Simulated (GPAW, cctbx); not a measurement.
# Spherical atoms fitted to a bonded crystal: SiO₂

SiO₂ in the trigonal space group P3₁21, a = 5.026 Å and c = 5.526 Å. X-ray intensities were simulated from a density by PBE in GPAW (a 550 eV cutoff and 4 × 4 × 4 k-points), with known thermal motion and noise (60,000 counts for the strongest reflection, and 1.5 % on top), and then refined in cctbx with spherical atoms, as is usual. The goodness of fit tells how far the misfit exceeds the noise, for three ranges of the data; d is the spacing of the reflecting planes.

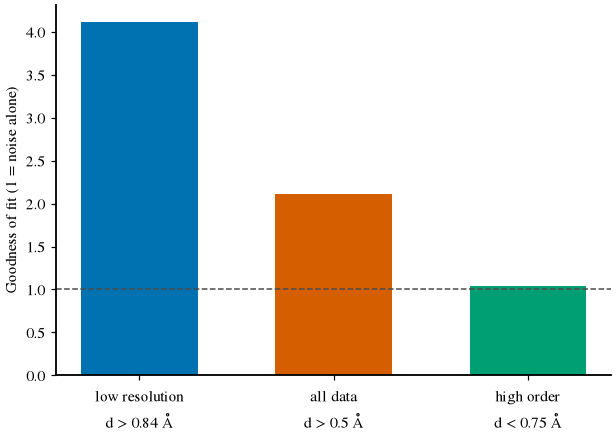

With the low-resolution data alone the goodness of fit is 4.1, with the high-order data 1.0. Electrons moved by bonding scatter mostly to low angles, and spherical atoms can't follow them there. In all three fits the displacement parameters stay within 5 % or three standard uncertainties of the true ones.

| data | unique reflections | goodness of fit | R1 (%) |
| --- | --- | --- | --- |
| low resolution | 143 | 4.11 | 1.30 |
| all data | 675 | 2.12 | 1.04 |
| high order | 470 | 1.04 | 0.90 |

Run times and hardware (SiO2), on shared hosts:

| program | run | level | atoms | k-mesh | cutoff | hardware | runs | wall time |
| --- | --- | --- | --- | --- | --- | --- | --- | --- |
| GPAW | SCF and density | PBE | 9 | 4×4×4 | 550 eV | 4 MPI ranks of Arm Neoverse V1 | 1 | 18 s |
| cctbx | simulated reflections | – | – | – | – | 1 thread of Arm Neoverse V1 | 1 | 0.26 s |
| cctbx | refinement | – | – | – | – | 1 thread of Arm Neoverse V1 | 3 | 0.3 to 0.32 s each |

Each time is that of one step. Some steps read the files of earlier runs, which need not all be listed here.
